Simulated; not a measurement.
Geometry relaxation, with input and output: Ca

- system: Ca (1 atom in the cell)
- method: DFT, LDA, PAW with the program's default frozen-core files, scalar-relativistic, no spin polarisation

The structure was built on a prototype by a generator; it need not be a known phase. It belongs to a series of runs on one base structure; here: cell relaxed at zero pressure. Figures and captions count atoms from 1; the log counts them from 0 in places.

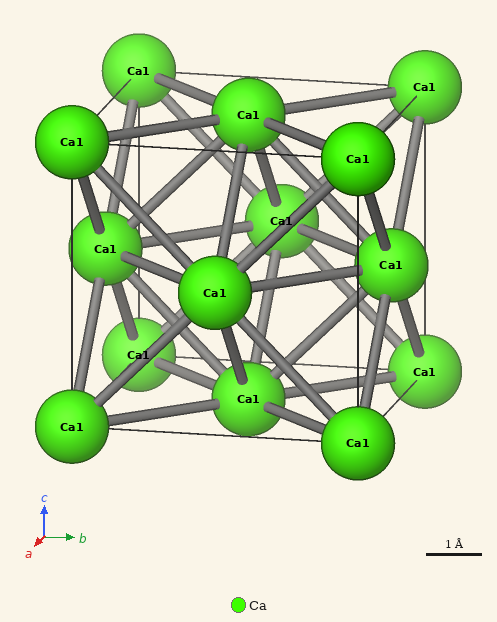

Figure 1. The input geometry (ball-and-stick view of the cell 4 times as large as that of the calculation, set on its symmetry axes, seen slightly off an axis; atoms are numbered from 1 in the order of the input). An atom can appear more than once, as a periodic image.

Summary

| quantity | value |
| --- | --- |
| outcome | converged |
| space group (tolerance 0.01 Å) | Fm-3m (225) |
| electrons treated | 10 |
| free energy | −1772.6179 eV |
| Fermi energy | 5.476 eV |
| pressure | −0.03 GPa |
| final volume | 38.13 Å³ |
| largest force (length of the vector) at the end | under 0.001 eV/Å |
| final cell | a = 3.778 Å, b = 3.778 Å, c = 3.778 Å, α = 60.00°, β = 60.00°, γ = 60.00° |
| hardware | 1 thread of Arm Neoverse V2, 112 GiB of memory available, shared host |
| wall time | 2.8 s |
| peak memory | 0.28 GiB |

The input
```yaml
crystal:
  lattice:
    - [0.0, 2.6714644531, 2.6714644531]
    - [2.6714644531, 0.0, 2.6714644531]
    - [2.6714644531, 2.6714644531, 0.0]
  atoms:
    - { symbol: Ca, position: [0.0, 0.0, 0.0] }
kpoints:
  mp_grid: { grid: [13, 13, 13] }
scf:
  occupations: { method: fermi_dirac, width: 0.08 }
hamiltonian:
  xc: lda
  pseudopotentials: { kind: paw }
output:
  forces: true
  stress: true
relax:
  f_tol: 0.005
  max_steps: 40
  cell: {}
```

Launch command:
```bash
dft run input.yaml --threads 1 --pin off --max-ram 3584MiB --backend cpu --events-out ev --progress --plain --runs-dir out
```

What the program printed
```
Engine: dft, aarch64-unknown-linux-gnu
Pseudopotentials: kind: paw
Pseudopotential: Ca, paw, valence charge 10, recommended cutoff 420 eV (normal), Ca.paw
Functional definition: SPW92
  exchange = slater_x
  correlation = pw_c
Crystal: 1 atoms, lattice volume = 38.131 Å³
Basis set: ecut = 420 eV, 725 PW (Γ)
Bands: 9, of which v1, the nominal top of the filled ones, is band 5 counted from 1 (4 counted from 0)
Symmetry: 48 space group operations
Space group: Fm-3m (ITA 225), of the structure as read, at distance tolerance 3.4e-5 Å
k-points: 84 of 2197
Non-local potential: Ca, projectors of the file, l = 0: 3, l = 1: 2, l = 2: 2
PAW form: soft (Blöchl's): semilocal exchange-correlation on the pseudo side does not see the compensation charge
PAW frozen core: Ca, regenerated for the run's functional, and the local potential with it (the file was generated under x = pbe(κ = 0.804, μ = 0.2195149727645171), c = pbe(β = 0.06672455060314922))
PAW one-centre angular grid: Ca, 110 points (default); XC on 64 Gauss nodes
Initial density: superposition of atomic densities (neutral atoms: chi_scale 0, normalization atom), corrected by the library's trained network
Initial wavefunctions: pseudopotential atomic-orbital guess
Functional: x = slater, c = lda
SCF iter   1: F=—  HF=-1772.618139 eV  |F-HF|=—  |Δ(HF+E_count)|=         —  Δρ=3.84e-3  dr2=2.65e-3  ethr=1.77e-3  ⟨swp⟩=5.9  Hψ=6238  notcnv=0
preconditioner: auto → none  [metal: Δε(μ)=0.013 eV  Ē_g=3.653 eV  σ=0.080 eV  W_gap=0.04  n_scr=8 (ndim 8)  ℏωp=8.5 eV  f_vac=0.000  D(μ)=1.32/eV (n_scr^D=14)  sad-step TF]
SCF iter   2: F=—  HF=-1772.617799 eV  |F-HF|=—  |Δ(HF+E_count)|=   3.40e-4  Δρ=2.12e-3  dr2=8.08e-4  ethr=2.65e-5  ⟨swp⟩=1.8  Hψ=1667  notcnv=0
SCF iter   3: F=—  HF=-1772.617899 eV  |F-HF|=—  |Δ(HF+E_count)|=   1.00e-4  Δρ=2.31e-4  dr2=1.74e-5  ethr=8.08e-6  ⟨swp⟩=1.3  Hψ=783  notcnv=0
SCF iter   4: F=—  HF=-1772.617897 eV  |F-HF|=—  |Δ(HF+E_count)|=   2.26e-6  Δρ=3.80e-5  dr2=1.54e-7  ethr=1.74e-7  ⟨swp⟩=2.2  Hψ=1206  notcnv=0
iter 5 did not close the SCF: its close was put off for the readings that it lacked (scf_convergence_deferred on its scf_iter line)
SCF iter   5: F=-1772.617897 eV  HF=-1772.617897 eV  |F-HF|=1.67e-9  |Δ(HF+E_count)|=   1.42e-7  Δρ=4.43e-6  dr2=5.59e-9  ethr=1.54e-9  ⟨swp⟩=2.1  Hψ=1196  notcnv=0
SCF iter   6: F=-1772.617897 eV  HF=-1772.617897 eV  |F-HF|=9.09e-13  |Δ(HF+E_count)|=  1.94e-10  Δρ=2.51e-7  dr2=7.79e-12  ethr=5.59e-11  ⟨swp⟩=2.0  Hψ=2372  notcnv=0
SCF 1 converged in 6 iterations: F = -1772.617897 eV  dr2 = 7.79e-12
  greatest PAW one-centre occupation: 0.996 electrons in one spin orbital (limit 2), on the Ca atom at site 0 (counted from 0), in its partial waves of l = 0
relax step   1: F+E_penalty+E_count = -1772.61789725 eV  Δ(F+E_penalty+E_count) = +0.000e0 eV  max|allowed force component| = 0.000e0 eV/Å  Δτ_max = 0.0000 Å  P = -0.034 GPa  Ω = 38.131 Å³  (6 SCF iters, dr2 threshold 1.00e-7 eV, accepted)
Initial density: handed on by an earlier stage of this run
Initial wavefunctions: pseudopotential atomic-orbital guess (no wavefunctions were taken with the density)
iter 1 solved again at ethr=1.18e-8 eV; its pass at ethr=3.10e-3 eV (dr2=1.18e-6 eV) is discarded
SCF iter   1: F=—  HF=-1772.617897 eV  |F-HF|=—  |Δ(HF+E_count)|=         —  Δρ=2.77e-7  dr2=1.31e-11  ethr=1.18e-8  ⟨swp⟩=3.2  Hψ=8642  notcnv=0
eigensolver tolerance schedule: the retry pair's looser diagonalisation over-reported the residual by 90418.75 of it (diagonalisation noise at 0.53 of the residual, at the tolerance the schedule requests for it); recorded, not acted on — ethr = c·dr2/N_el stays at c = 1.0e-1
preconditioner: auto → none  [metal: Δε(μ)=0.014 eV  Ē_g=3.649 eV  σ=0.080 eV  W_gap=0.04  n_scr=8 (ndim 8)  ℏωp=8.5 eV  f_vac=0.000  D(μ)=1.31/eV (n_scr^D=14)]
SCF iter   2: F=-1772.617897 eV  HF=-1772.617897 eV  |F-HF|=0.00e0  |Δ(HF+E_count)|=   6.06e-9  Δρ=1.18e-7  dr2=2.21e-12  ethr=1.00e-12  ⟨swp⟩=4.1  Hψ=3576  notcnv=0
SCF 2 converged in 2 iterations: F = -1772.617897 eV  dr2 = 2.21e-12
relax step   2: F+E_penalty+E_count = -1772.61789725 eV  Δ(F+E_penalty+E_count) = +0.000e0 eV  max|allowed force component| = 0.000e0 eV/Å  Δτ_max = 0.0000 Å  P = -0.034 GPa  Ω = 38.131 Å³  stress off target by 3.42e-2 GPa  SCF on the basis re-selected at this cell (its energy is not comparable with the rows above)  (2 SCF iters)
```

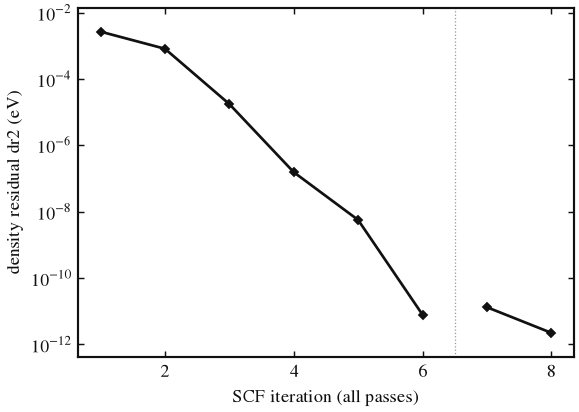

Figure 2. Convergence of the self-consistent field: density residual dr2 against the SCF iteration. The dotted lines part the SCF passes of the relaxation: geometry steps, rejected trials and re-solves on a re-selected basis. The passes take 6 and 2 iterations.

```
basis re-selected at this cell: Δ(F+E_penalty+E_count) = +0.000e0 eV, ΔP = -0.000 GPa vs the last step (what re-selecting the basis moved, of the pressure what is left beyond the Pulay correction that the steps carried, after the strain that the cell walked since its last selection, with what the two solves' SCF thresholds leave and, on support functions, any second-order correction that the steps lacked; it is no measure of the basis error at this ecutwfc). This SCF's stress stands 3.42e-2 GPa from its target on what of the cell is left free (relax.cell.stress_tol is 5.00e-2 GPa) and its largest allowed force component is 0.00e0 eV/Å (relax.f_tol is 5.00e-3 eV/Å): within both
SCF converged after 2 iterations
Free energy (F): -1772.617897 eV
Harris-Foulkes:  -1772.617897 eV  (|F-HF|=0.00e0)
Internal energy: -1772.591321 eV  (E = F + TS)
E sigma→0 (E₀):  -1772.604609 eV
Entropy (-TS):   -0.026576 eV (-26.576 meV/atom)
Fermi energy:    5.475565 eV
--- Per-component energies (eV) ---
  E_band       = -166.742838
  E_kinetic    = 275.956326
  E_local      = -820.491182  (includes V_loc(G=0)·N_el)
  E_nonlocal   = 67.267603
  E_hartree    = 272.462266
  E_xc         = -134.033580
  E_vxc        = -168.449295  (∫ρ·V_xc dr)
  E_paw        = -816.206353  (= ΣΔE_a)
  E_vpaw       = -65.950787  (= ΣTr[D̂ρ^β])
  E_aug_tail   = -0.000005  (compensation charges beyond the density's cutoff)
  E_ewald      = -617.829561
  E_core_change = 0.283166  (= ΣΔE_core)
  E_smearing   = -0.026576  (= −TS)
  E_closure    = 0.000000  (closes the sum)
  Σ components = -1772.617897   (vs F -1772.617897, Δ=0.00e0)
--- Forces (eV/Å), atoms counted from 1 ---
  atom   1  Ca     0.00000000    -0.00000000    -0.00000000
  max |Σ_I F_I| component: 6.57e-30 eV/Å
--- Stress (GPa, compression-positive) ---
       -0.034249      -0.000000       0.000000
        0.000000      -0.034249      -0.000000
        0.000000      -0.000000      -0.034249
  P = ⅓ Tr σ = -0.0342 GPa (-0.342 kbar)
--- Relaxed structure (1 steps of the walk, 1 accepted, 1 SCFs on fresh bases) ---
  F+E_penalty+E_count = -1772.61789725 eV   max|allowed force component| = 0.000e0 eV/Å   (the final SCF, on the basis selected at the relaxed cell)
  cell:  # Å, volume = 38.1310 Å³
    - [0.0, 2.6714644531, 2.6714644531]
    - [2.6714644531, 0.0, 2.6714644531]
    - [2.6714644531, 2.6714644531, 0.0]
  atoms:
    - { symbol: Ca, position: [0.0, 0.0, 0.0] }
```

Trajectory as extended XYZ (Å, eV, eV/Å), 2 frames, from step=1 to step=2
```
1
Lattice="0.0000 2.6715 2.6715 2.6715 0.0000 2.6715 2.6715 2.6715 0.0000" Properties=species:S:1:pos:R:3:forces:R:3 step=1 energy=-1772.61790 pressure_GPa=-0.03
Ca    0.0000    0.0000    0.0000    0.0000   0.0000   0.0000
1
Lattice="0.0000 2.6715 2.6715 2.6715 0.0000 2.6715 2.6715 2.6715 0.0000" Properties=species:S:1:pos:R:3:forces:R:3 step=2 energy=-1772.61790 pressure_GPa=-0.03
Ca    0.0000    0.0000    0.0000    0.0000   0.0000   0.0000
```
